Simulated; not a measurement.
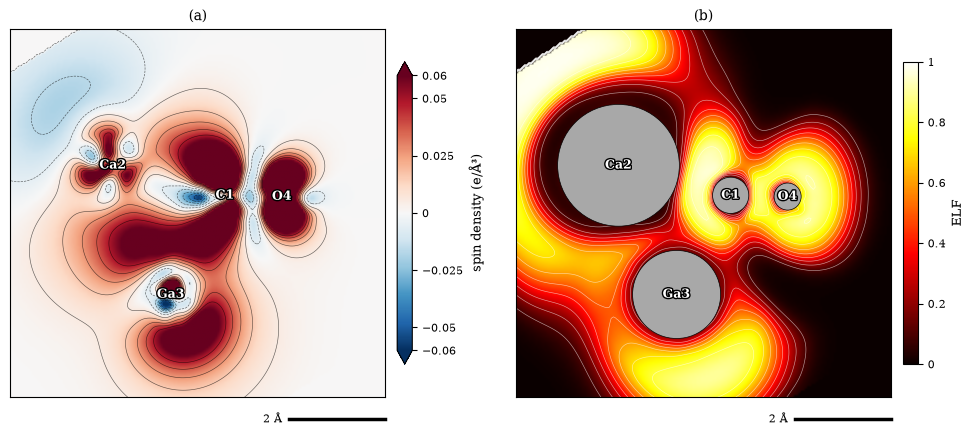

CCaGaO (charge −1, triplet). (a) spin density (α minus β); (b) electron localisation function on the molecular plane. Grey discs cover the atomic cores in the ELF map.

Geometry: PBE0-D3(BJ)/def2-SVPD; ⟨S²⟩ = 2.34, above the pure value of 2.00.

The calculation used isolated molecule in a Gaussian basis; Kohn-Sham density functional theory, functional PBE0.

### Read the bonding off the picture.

Atoms in the plane: C, Ca, Ga and O. C–O (1.19 Å): the ELF peaks at about 0.85 between the atoms: a short, multiple covalent bond. C–Ga (2.35 Å): the ELF peaks at about 0.90 in the valence shell of C, 0.7 Å from its nucleus, and is about 0.45 at the midpoint. C–Ca (2.42 Å): the ELF peaks at about 0.95 in the valence shell of C, 0.7 Å from its nucleus, and is about 0.15 at the midpoint. Ca–Ga (2.95 Å): the ELF is about 0.20 at the midpoint. The ELF also peaks beside O4, away from the bonds: non-bonding electrons, paired or unpaired. The unpaired spin (2 electrons) lies mostly on Ga3 (about 1.1), C1 (about 0.4), O4 (about 0.3) and Ca2 (about 0.1), in electrons by Hirshfeld's partition.

The run behind this (4 atoms in its input) took 24 s of wall time on 2 threads of Arm Neoverse V1. Command: `dft run input.yaml --threads 2 --pin off --max-ram 4350MiB --events-out events.jsonl --progress --plain --runs-dir runs`. The host was shared with other jobs. The program was a development build.
